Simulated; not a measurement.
# Atomic calculation, with input and output: Ds

System: atomic darmstadtium (Ds) in the configuration [Rn] 5f14 6d9 7s1 (open shells shared over both j by 2j + 1).
Method: Dirac Kohn-Sham, BLYP, spin-unpolarised, spherical densities, finite nucleus (the in-house radial solver).

**Summary**

```tsv
quantity	value
outcome	converged
total energy	−45063.6350 hartree
kinetic energy	63032.1170 hartree
electron–nucleus energy	−123605.8776 hartree
Hartree energy	16189.4540 hartree
exchange–correlation energy	−679.328497 hartree
radius at density 0.001 e/bohr³	4.48 bohr
SCF iterations	15
hardware	1 CPU thread, shared host
```

**Input file**
```
Z 110
configuration [Rn] 5f14 6d9 7s1 7p0 6f0 7d0
relativity Dirac
functional b88,lyp
spin unpolarised
j_filling average
nucleus finite rms 6.0522 fm
c 137.035999084
```

Energies in input and log are in hartree, lengths in bohr (the nuclear radius in fm).

**Output**
```
1s1/2   1   2.0000       -6695.87216908
2s1/2   1   2.0000       -1348.04265504
2p1/2   1   2.0000       -1312.90988997
2p3/2   1   4.0000        -953.26554240
3s1/2   1   2.0000        -358.98571878
3p1/2   1   2.0000        -341.72505344
3p3/2   1   4.0000        -255.16347907
3d3/2   1   4.0000        -227.90448303
3d5/2   1   6.0000        -212.76598015
4s1/2   1   2.0000        -101.16096437
4p1/2   1   2.0000         -92.73978913
4p3/2   1   4.0000         -68.27298741
4d3/2   1   4.0000         -55.09751806
4d5/2   1   6.0000         -51.06774526
4f5/2   1   6.0000         -33.75317692
4f7/2   1   8.0000         -32.57708225
5s1/2   1   2.0000         -25.50871715
5p1/2   1   2.0000         -21.78364710
5p3/2   1   4.0000         -14.89017147
5d3/2   1   4.0000          -9.44868200
5d5/2   1   6.0000          -8.46244993
5f5/2   1   6.0000          -2.12076567
5f7/2   1   8.0000          -1.92384629
6s1/2   1   2.0000          -4.29833456
6p1/2   1   2.0000          -3.00386329
6p3/2   1   4.0000          -1.66144824
6d3/2   1   3.6000          -0.26403141
6d5/2   1   5.4000          -0.17566364
7s1/2   1   1.0000          -0.29226247
7p1/2   1   0.0000          -0.08498691
7p3/2   1   0.0000          -0.02583853
6f5/2   1   0.0000           0.00023498
6f7/2   1   0.0000           0.00023498
7d3/2   1   0.0000           0.00013947
7d5/2   1   0.0000           0.00013947
Etot -45063.63504058906
Ekin 63032.117017440454
Encl -123605.87756343259
Eh 16189.454002461323
Exc -679.3284970582504
err 2.793904845326879e-09
it 15
```

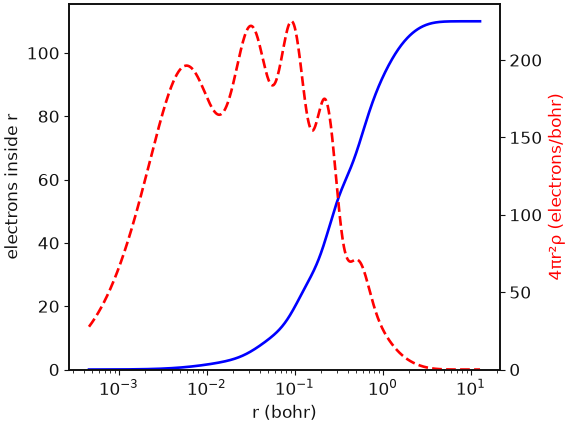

The number of electrons inside radius r (solid) and the radial density 4πr²ρ (dashed). The count levels off at 110 electrons. Half of them lie within 0.320 bohr, 90 % within 1.34 bohr and 99 % within 3.14 bohr. The radial density has minima at 0.0138, 0.0557, 0.158 and 0.428 bohr, where the count stands at 2.2, 10.6, 30.2 and 63.5; these part the shells that the density resolves.

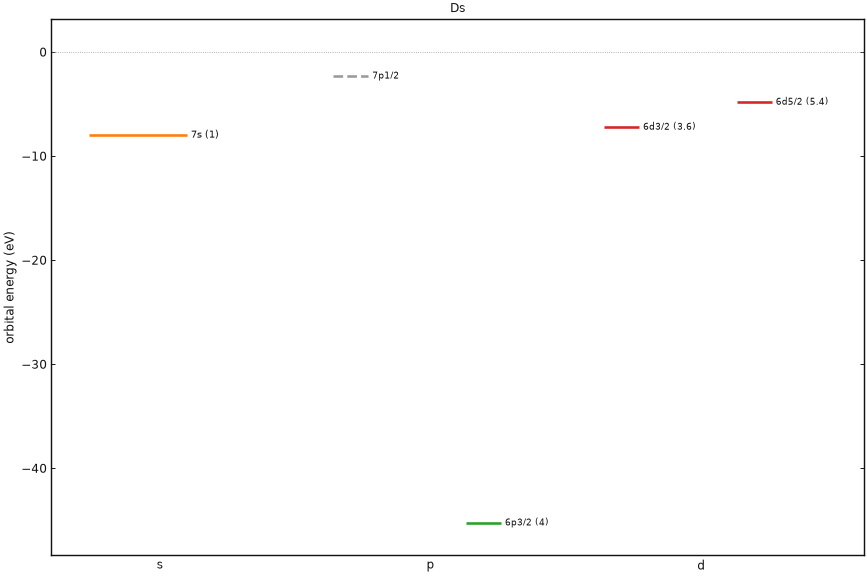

The outer levels are drawn by angular momentum (occupations in brackets, the lower j at the left of each column, empty levels dashed). The highest occupied level is 6d5/2 at −4.78 eV. The highest 3 occupied levels, from the top down, are 6d5/2 (−4.78 eV), 6d3/2 (−7.18 eV), 7s (−7.95 eV). The lowest empty level drawn is 7p1/2 at −2.31 eV. Spin-orbit splittings: 6d 2.40 eV.

The run behind this took 0.43 s of wall time on one thread (processor not recorded).
